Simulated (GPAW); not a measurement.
Two runs on HfS2 (1T monolayer).

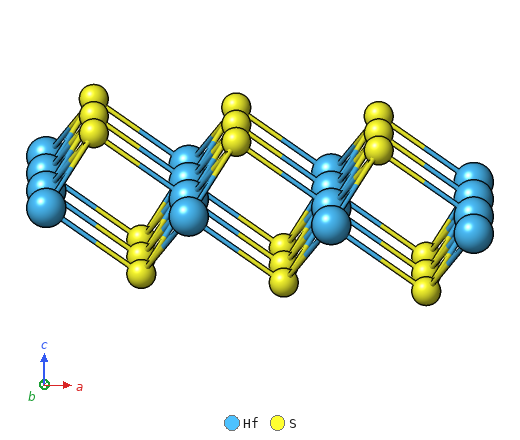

The structure (hafnium blue, sulfur yellow). 3×3×1 cells are drawn. Some periodic images of atoms are drawn too.

The cell holds 3 atoms: 1 Hf and 2 S. Its edges and angles: a = 3.565 Å, b = 3.565 Å, c = 14.300 Å, α = 90.0°, β = 90.0°, γ = 120.0°. Vacuum lies along c.

```xyz
3
Lattice="3.5649 0.0000 0.0000 -1.7825 3.0873 0.0000 0.0000 0.0000 14.3000" Properties=species:S:1:pos:R:3
Hf    0.0000    0.0000    7.1500
S     0.0000    2.0582    8.5891
S     1.7825    1.0291    5.7109
```

The structure was relaxed with LDA. The runs that relaxed it are not among those shown. Spin-orbit coupling is left out unless a run names it.

The first (GPAW, one-shot HSE06 on LDA, PAW, 12×12×1 mesh, static) moved the gap on the mesh from 1.00 eV to 2.13 eV.

What gap does the second give (GPAW, G0W0 on LDA, PAW, 12×12×1 mesh, 166 bands, screening to 60 eV, full frequency, Hilbert transform)?

2.41 eV, that is +0.28 eV from the first. The hybrid holds a fixed share of exchange, while G0W0 computes the screening of this system.

These stock PAW sets were not made for GW; the filled d or f shell of Hf lies in the frozen core, which bears on start and correction.

In the G0W0 run levels were corrected at 2 k points alone, so a gap called «on the mesh» is the least over those, and an edge elsewhere would be missed.

Measured cost of this study's runs, whether or not they are used above (GPAW, HfS2, 3 atoms, k-mesh 12×12×1, cutoff 450 eV), all on 16 MPI ranks of Arm Neoverse V2, shared host:

| run | level | bands | screening cutoff | frequencies | wall time |
| --- | --- | --- | --- | --- | --- |
| SCF | LDA | – | – | – | 5.3 s |
| states at fixed density | LDA | 367 | – | – | 89 s |
| G0W0 | LDA | 166 | 60 eV | full frequency | 2.8 min |
| hybrid levels | HSE06 on LDA | – | – | – | 3.1 s |

Each time is that of one step. Some steps read the files of earlier runs, which need not all be listed here.

[Paths, hosts, dates, memory and timing lines, banners, echoed tables and standing remarks are left out of the program output.]

[Logs are printed without paths, hosts, clocks, repeated set-up lines and the standing remarks that a program may print on its own settings, such as how far it seeks lower states.]

[Runs of the session that timed out or met a known fault of the program may be left out.]

[Hosts, paths, dates, database ids (printed as entryN), source tags and the programs' standing remarks are cut or masked in the printed files.]
